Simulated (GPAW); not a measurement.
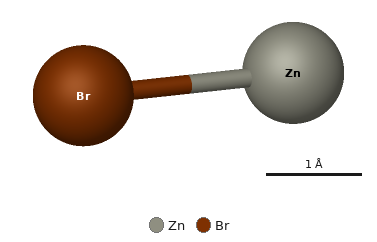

**Figure 1.** The input geometry (ball-and-stick view, seen at a tilt). Sticks mark near contacts. Bond lengths as drawn: Br–Zn 2.44 Å.

# ZnBr: property calculation

ZnBr, multiplicity 2, computed with PBE/dzp, UKS, scalar-relativistic datasets (GPAW 26.7.0).

The geometry comes from this level: GFN2-xTB.

Input (calc.py):
```python
import numpy as np
from ase.io.zmatrix import parse_zmatrix
from ase.units import Debye
from gpaw import GPAW

# Structure
zmat = """
Zn
Br 1 r2
"""
values = dict(r2=2.442813)
system = parse_zmatrix(zmat, defs=values)
system.center(vacuum=4.5)
system.set_initial_magnetic_moments([0.5, 0.5])

# Ground state
gpaw_calc = GPAW(mode='lcao',
                 basis='dzp',
                 h=0.2,
                 xc='PBE',
                 occupations={'name': 'fermi-dirac', 'width': 0.02, 'fixmagmom': True},
                 maxiter=100,
                 symmetry='off',
                 txt='-')
system.calc = gpaw_calc

energy = system.get_potential_energy()
print(f'Energy: {energy:.5f} eV')
forces = system.get_forces()
print('Forces (eV/Ang)')
for symbol, f in zip(system.symbols, forces):
    print(f'{symbol:2} {f[0]:9.4f} {f[1]:9.4f} {f[2]:9.4f}')
dipole = system.get_dipole_moment() / Debye
print(f'Dipole: {np.linalg.norm(dipole):.3f} D')
```

Hardware: 1 thread of Arm Neoverse V1, 24 GiB of memory available, shared host.

Launched with:
```bash
python calc.py
```

The program's output:
```
__  _  _
 | _ |_)|_||  |
 |__||  | ||/\| - 26.7.0

units:  Angstrom and eV
cores:  1
OpenMP: False

Versions:
  Python: 3.12.14
  ASE:    3.29.0
  Numpy:  2.5.5
  Scipy:  1.18.1
  Libxc:  7.0.0

        _gpaw.cpython-312-aarch64-linux-gnu.so

Input parameters:
  mode=LCAO(),
  basis={'default': 'dzp'},
  h=0.2,
  maxiter=100,
  occupations=Occupations(name='fermi-dirac', width=0.02, fixmagmom=True),
  symmetry=Symmetry(point_group=False, time_reversal=False),
  xc=XC(name='PBE')
       .---------------------------.
      /|                           |
     / |                           |
    /  |                           |
   /   |                           |
  /    |                           |
 *     |                           |
 |     |                           |
 |     |                           |
 |     |       Zn    Br            |
 |     |                           |
 |     .---------------------------.
 |    /                           /
 |   /                           /
 |  /                           /
 | /                           /
 |/                           /
 *---------------------------*

Atoms  # Å, Bohr magnetons
|   | symbol |        x |        y |        z |    initial magnetic moments |
|---|--------|----------|----------|----------|-----------------------------|
| 0 |     Zn | 4.500000 | 4.500000 | 4.500000 | ( 0.0000,  0.0000,  0.5000) |
| 1 |     Br | 6.942813 | 4.500000 | 4.500000 | ( 0.0000,  0.0000,  0.5000) |

Unit cell  # Å
| periodic |         x |        y |        z |   lengths |    angles |
|----------|-----------|----------|----------|-----------|-----------|
|       no | 11.442813 | 0.000000 | 0.000000 | 11.442813 | 90.000000 |
|       no |  0.000000 | 9.000000 | 0.000000 |  9.000000 | 90.000000 |
|       no |  0.000000 | 0.000000 | 9.000000 |  9.000000 | 90.000000 |

Number of symmetries: 1
Symmetry operations  # r_c * U_cc + t_c -> r_c
|   | kind |            matrix            |
|---|------|------------------------------|
| 0 |  E   |  1, 0, 0,  0, 1, 0,  0, 0, 1 |

BZ-sampling:
  Number of BZ points: 1
  Number of IBZ points: 1

  Monkhorst-Pack size: [1, 1, 1]
  Monkhorst-Pack shift: [0, 0, 0]

K-points  # in reciprocal-cell coordinates
|   |                                coordinates |     weight |
|---|--------------------------------------------|------------|
| 0 | (  0.00000000,   0.00000000,   0.00000000) | 1.00000000 |

basis functions: 34
Spin-components: 2 (collinear spins)
Bands:           13
Projectors:      11
Spin-degeneracy: 1
Datatype:        <class 'float'>

  Storage: CPU
  Wave functions: 7_072 bytes (7_072 per core)

Parallelization:
  kpt:    1
  domain: 1
  band:   1

Density:
  Valence electrons: 19.0
  Components: 2
  Grid points: [56 44 44]
  Charge: 0.0  # |e|

Potential:
  Grid points: [56 44 44]

species:
  Zn:
    name:    Zinc
    Z:       30.0
    valence: 12
    core:    18
    charge:  0.0  # [|e|]
    file:    Zn.PBE.gz
    compensation charges:
      type: gauss
      rc: 0.37  # [Å]
      lmax: 2
    cutoffs:
      filter: 2.14  # [Å]
      core: 2.28  # [Å]
    projectors
    | kind |    occ | energy [eV] | rcut [Å] |
    |------|--------|-------------|----------|
    |   4s |  2.000 |      -5.977 |    1.286 |
    |   4p |  0.000 |      -1.117 |    1.270 |
    |   3d | 10.000 |     -10.142 |    1.180 |
    |    s |        |      21.234 |    1.286 |
    |    p |        |      26.095 |    1.270 |
    |    d |        |      17.070 |    1.180 |

    LCAO basis set for Zn:
      Name: dzp
      File: Zn.dzp.basis.gz
      Number of radial functions: 7
      Number of spherical harmonics: 21
        l=0, rc=8.1562 Bohr: 4s-sz confined orbital
        l=1, rc=12.4062 Bohr: 4p-sz confined orbital
        l=2, rc=4.3594 Bohr: 3d-sz confined orbital
        l=0, rc=4.7188 Bohr: 4s-dz split-valence wave
        l=1, rc=7.4844 Bohr: 4p-dz split-valence wave
        l=2, rc=2.8125 Bohr: 3d-dz split-valence wave
        l=1, rc=8.1562 Bohr: p-type Gaussian polarization
      Number of RI-basis functions 0

  Br:
    name:    Bromine
    Z:       35.0
    valence: 7
    core:    28
    charge:  0.0  # [|e|]
    file:    Br.PBE.gz
    compensation charges:
      type: gauss
      rc: 0.35  # [Å]
      lmax: 2
    cutoffs:
      filter: 1.98  # [Å]
      core: 2.38  # [Å]
    projectors
    | kind |    occ | energy [eV] | rcut [Å] |
    |------|--------|-------------|----------|
    |   4s |  2.000 |     -20.121 |    1.111 |
    |   4p |  5.000 |      -7.861 |    1.111 |
    |    s |        |       7.091 |    1.111 |
    |    p |        |      19.351 |    1.111 |
    |    d |        |       0.000 |    1.111 |

    LCAO basis set for Br:
      Name: dzp
      File: Br.dzp.basis.gz
      Number of radial functions: 5
      Number of spherical harmonics: 13
        l=0, rc=5.3594 Bohr: 4s-sz confined orbital
        l=1, rc=6.8125 Bohr: 4p-sz confined orbital
        l=0, rc=2.9375 Bohr: 4s-dz split-valence wave
        l=1, rc=3.8906 Bohr: 4p-dz split-valence wave
        l=2, rc=6.8125 Bohr: d-type Gaussian polarization
      Number of RI-basis functions 0

Reference energy: -119763.574382  # eV

eigensolver:
  <gpaw.new.lcao.eigensolver.LCAOEigensolver object at 0xede9906ae030>
density mixing:
  MSR1-Mixer
  Pratt-step length: 0.05
  Maximum mixing coefficient: 0.75
  Old densities: 10
  SVD Regularization: 0.005
  Good broyden scale: 1.0
  Trust region scale: 1.0
  Backstep threshold: 4.0
  History deletion threshold: 6.0
  Fourier metric: weight=20.0, sigma=0.015

occupation numbers:
  Fixed magnetic moment: 1.000
  Fermi-Dirac:
    width: 0.0200  # eV

FastPoissonSolver using
    Stencil: 6*3+1=19 point O(h^6) finite-difference Laplacian
    FFT axes: []
    FST axes: [np.int64(1), np.int64(2), np.int64(0)]

xc functional:
  name: PBE with 2 nearest neighbor stencil
interpolation: tri-quintic # 5. degree polynomial

       .---------------------------.
      /|                           |
     / |                           |
    /  |                           |
   /   |                           |
  /    |                           |
 *     |                           |
 |     |                           |
 |     |                           |
 |     |       Zn    Br            |
 |     |                           |
 |     .---------------------------.
 |    /                           /
 |   /                           /
 |  /                           /
 | /                           /
 |/                           /
 *---------------------------*

Atoms  # Å, Bohr magnetons
|   | symbol |        x |        y |        z |    initial magnetic moments |
|---|--------|----------|----------|----------|-----------------------------|
| 0 |     Zn | 4.500000 | 4.500000 | 4.500000 | ( 0.0000,  0.0000,  0.5000) |
| 1 |     Br | 6.942813 | 4.500000 | 4.500000 | ( 0.0000,  0.0000,  0.5000) |

Unit cell  # Å
| periodic |         x |        y |        z |   lengths |    angles |
|----------|-----------|----------|----------|-----------|-----------|
|       no | 11.442813 | 0.000000 | 0.000000 | 11.442813 | 90.000000 |
|       no |  0.000000 | 9.000000 | 0.000000 |  9.000000 | 90.000000 |
|       no |  0.000000 | 0.000000 | 9.000000 |  9.000000 | 90.000000 |

Number of symmetries: 1
Symmetry operations  # r_c * U_cc + t_c -> r_c
|   | kind |            matrix            |
|---|------|------------------------------|
| 0 |  E   |  1, 0, 0,  0, 1, 0,  0, 0, 1 |

BZ-sampling:
  Number of BZ points: 1
  Number of IBZ points: 1

  Monkhorst-Pack size: [1, 1, 1]
  Monkhorst-Pack shift: [0, 0, 0]

K-points  # in reciprocal-cell coordinates
|   |                                coordinates |     weight |
|---|--------------------------------------------|------------|
| 0 | (  0.00000000,   0.00000000,   0.00000000) | 1.00000000 |

basis functions: 34
Spin-components: 2 (collinear spins)
Bands:           13
Projectors:      11
Spin-degeneracy: 1
Datatype:        <class 'float'>

  Storage: CPU
  Wave functions: 7_072 bytes (7_072 per core)

Parallelization:
  kpt:    1
  domain: 1
  band:   1

Density:
  Valence electrons: 19.0
  Components: 2
  Grid points: [56 44 44]
  Charge: 0.0  # |e|

Potential:
  Grid points: [56 44 44]

species:
  Zn:
    name:    Zinc
    Z:       30.0
    valence: 12
    core:    18
    charge:  0.0  # [|e|]
    file:    Zn.PBE.gz
    compensation charges:
      type: gauss
      rc: 0.37  # [Å]
      lmax: 2
    cutoffs:
      filter: 2.14  # [Å]
      core: 2.28  # [Å]
    projectors
    | kind |    occ | energy [eV] | rcut [Å] |
    |------|--------|-------------|----------|
    |   4s |  2.000 |      -5.977 |    1.286 |
    |   4p |  0.000 |      -1.117 |    1.270 |
    |   3d | 10.000 |     -10.142 |    1.180 |
    |    s |        |      21.234 |    1.286 |
    |    p |        |      26.095 |    1.270 |
    |    d |        |      17.070 |    1.180 |

    LCAO basis set for Zn:
      Name: dzp
      File: Zn.dzp.basis.gz
      Number of radial functions: 7
      Number of spherical harmonics: 21
        l=0, rc=8.1562 Bohr: 4s-sz confined orbital
        l=1, rc=12.4062 Bohr: 4p-sz confined orbital
        l=2, rc=4.3594 Bohr: 3d-sz confined orbital
        l=0, rc=4.7188 Bohr: 4s-dz split-valence wave
        l=1, rc=7.4844 Bohr: 4p-dz split-valence wave
        l=2, rc=2.8125 Bohr: 3d-dz split-valence wave
        l=1, rc=8.1562 Bohr: p-type Gaussian polarization
      Number of RI-basis functions 0

  Br:
    name:    Bromine
    Z:       35.0
    valence: 7
    core:    28
    charge:  0.0  # [|e|]
    file:    Br.PBE.gz
    compensation charges:
      type: gauss
      rc: 0.35  # [Å]
      lmax: 2
    cutoffs:
      filter: 1.98  # [Å]
      core: 2.38  # [Å]
    projectors
    | kind |    occ | energy [eV] | rcut [Å] |
    |------|--------|-------------|----------|
    |   4s |  2.000 |     -20.121 |    1.111 |
    |   4p |  5.000 |      -7.861 |    1.111 |
    |    s |        |       7.091 |    1.111 |
    |    p |        |      19.351 |    1.111 |
    |    d |        |       0.000 |    1.111 |

    LCAO basis set for Br:
      Name: dzp
      File: Br.dzp.basis.gz
      Number of radial functions: 5
      Number of spherical harmonics: 13
        l=0, rc=5.3594 Bohr: 4s-sz confined orbital
        l=1, rc=6.8125 Bohr: 4p-sz confined orbital
        l=0, rc=2.9375 Bohr: 4s-dz split-valence wave
        l=1, rc=3.8906 Bohr: 4p-dz split-valence wave
        l=2, rc=6.8125 Bohr: d-type Gaussian polarization
      Number of RI-basis functions 0

Reference energy: -119763.574382  # eV

eigensolver:
  <gpaw.new.lcao.eigensolver.LCAOEigensolver object at 0xede990314200>
density mixing:
  MSR1-Mixer
  Pratt-step length: 0.05
  Maximum mixing coefficient: 0.75
  Old densities: 10
  SVD Regularization: 0.005
  Good broyden scale: 1.0
  Trust region scale: 1.0
  Backstep threshold: 4.0
  History deletion threshold: 6.0
  Fourier metric: weight=20.0, sigma=0.015

occupation numbers:
  Fixed magnetic moment: 1.000
  Fermi-Dirac:
    width: 0.0200  # eV

FastPoissonSolver using
    Stencil: 6*3+1=19 point O(h^6) finite-difference Laplacian
    FFT axes: []
    FST axes: [np.int64(1), np.int64(2), np.int64(0)]

xc functional:
  name: PBE with 2 nearest neighbor stencil
interpolation: tri-quintic # 5. degree polynomial

Initialization done in: 2.596 s

convergence criteria:
- Maximum [total energy] change in last 3 cyles: 0.0005 eV / valence electron
- Maximum integral of absolute [dens]ity change: 0.0001 electrons / valence electron
- Maximum integral of absolute [eigenst]ate change: 4e-08 eV^2 / valence electron
maximum number of iterations: 100

SCF iterations
|iter     |     time |      energy | eigst |  dens |  magmom |
|---------|----------|-------------|-------|-------|---------|
|iter:   1| 00:00:02 |   -0.931867 |      c|       |  +1.0108|
|iter:   2| 00:00:03 |   -0.930621 |      c| -1.05 |  +1.0103|
|iter:   3| 00:00:03 |   -0.962068 |      c| -1.08 |  +1.0025|
|iter:   4| 00:00:04 |   -0.971517 |      c| -1.67 |  +1.0003|
|iter:   5| 00:00:04 |   -0.972098 |      c| -2.33 |  +1.0001|
|iter:   6| 00:00:05 |   -0.972244c|      c| -2.64 |  +1.0000|
|iter:   7| 00:00:05 |   -0.972252c|      c| -3.33 |  +1.0000|
|iter:   8| 00:00:06 |   -0.972253c|      c| -3.85 |  +1.0000|
|iter:   9| 00:00:07 |   -0.972254c|      c| -4.40c|  +1.0000|

Converged in 9 steps
SCF loop duration: 4.135 s (0.459 s/step)
Energy contributions relative to reference atoms: (reference = -119763.574382)

Energy contributions:
  Kinetic:          12.684702
  Coulomb:          -9.439382
  Zero:              0.080059
  External:          0.000000
  Xc:               -4.297633
  Entropy:          -0.000000
  Spinorbit:         0.000000
  ----------------------------
  Free energy:      -0.972254
  Extrapolated:     -0.972254

dipole moment: (-0.542198, 0.000000, 0.000000)  # |e|*Ang

Total magnetic moment: (0.000000, 0.000000, 0.999998)

Local magnetic moments
|        x |        y |        z |
|----------|----------|----------|
| 0.000000 | 0.000000 | 0.331573 |  # Zn   0
| 0.000000 | 0.000000 | 0.184823 |  # Br   1

Fermi levels: -2.907, -5.054
Eigenvalues  # (at kpt = [0.000, 0.000, 0.000])
| band index |      eig [eV] | occ [0-1] |      eig [eV] | occ [0-1] |
|------------|---------------|-----------|---------------|-----------|
|          0 |       -18.755 |     1.000 |       -18.513 |     1.000 |
|        ... |               |           |               |           |
|          2 |       -10.921 |     1.000 |       -10.797 |     1.000 |
|          3 |       -10.921 |     1.000 |       -10.796 |     1.000 |
|          4 |       -10.917 |     1.000 |       -10.796 |     1.000 |
|          5 |       -10.917 |     1.000 |       -10.796 |     1.000 |
|          6 |        -8.426 |     1.000 |        -8.030 |     1.000 |
|          7 |        -6.405 |     1.000 |        -6.295 |     1.000 |
|          8 |        -6.405 |     1.000 |        -6.295 |     1.000 |
|          9 |        -5.453 |     1.000 |        -4.497 |     0.000 |
|         10 |        -1.419 |     0.000 |        -0.886 |     0.000 |
|         11 |        -1.419 |     0.000 |        -0.886 |     0.000 |
|         12 |         0.247 |     0.000 |         0.755 |     0.000 |

Gap: 3.077 eV
Transition (v -> c):
  (s=1, k=0, n=9, [0.00, 0.00, 0.00]) -> (s=0, k=0, n=10, [0.00, 0.00, 0.00])
No difference between direct/indirect transitions
vacuum-level: 0.000  # V
Energy: -0.97225 eV

Forces  # eV/Ang
|        x |        y |       z |
|----------|----------|---------|
|  1.04320 | -0.00000 | 0.00000 |  # Zn   0
| -1.03297 | -0.00000 | 0.00000 |  # Br   1

Force computation time: 0.146  # s
Forces (eV/Ang)
Zn    1.0432   -0.0000    0.0000
Br   -1.0330   -0.0000    0.0000
Dipole: 2.604 D
```

Key numbers:

| quantity | value |
| --- | --- |
| outcome | converged |
| energy relative to the program's reference atoms | −0.9723 eV |
| basis functions | 34 |
| largest force | 1.043 eV/Å |
| dipole moment | 2.60 D |
| wall time | 7.6 s |
| peak memory | 0.46 GiB |
